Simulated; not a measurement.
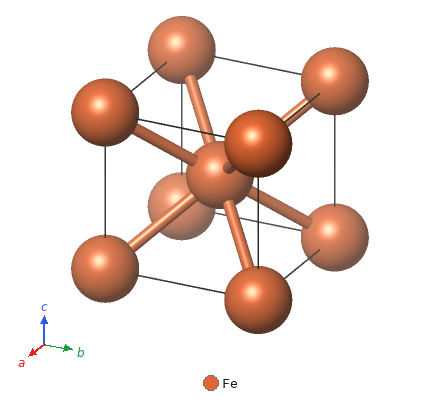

Fe (Im-3m, No. 229): a calculation's starting geometry.

```
Fe
1.0
     2.83279    0.00000    0.00000
     0.00000    2.83279    0.00000
     0.00000    0.00000    2.83279
Fe
2
Direct
  0.00000 0.00000 0.00000
  0.50000 0.50000 0.50000
```

> What will a dark-field STEM-like image along [211] show? Simulation: incoherent imaging, intensity Z^1.8 per atom, probe width 0.50 Å, thin sample. The probe carries 25 % of its weight in a tail 2.5 times as wide. Shot noise and a slight drift were added.

The columns repeat on a rectangular net of 0.82 × 2.00 Å (plane group p2mm). All columns are alike (Fe). The shortest distance between visible columns is 0.82 Å in projection. Along the beam the structure repeats every 6.94 Å (by the cell; the image doesn't show it).

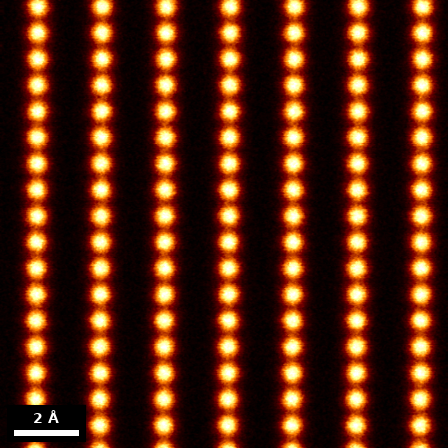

The simulated image.

Cost: the run behind this (2 atoms in its input) took 26 s on 4 threads (processor not recorded). The program was a development build.
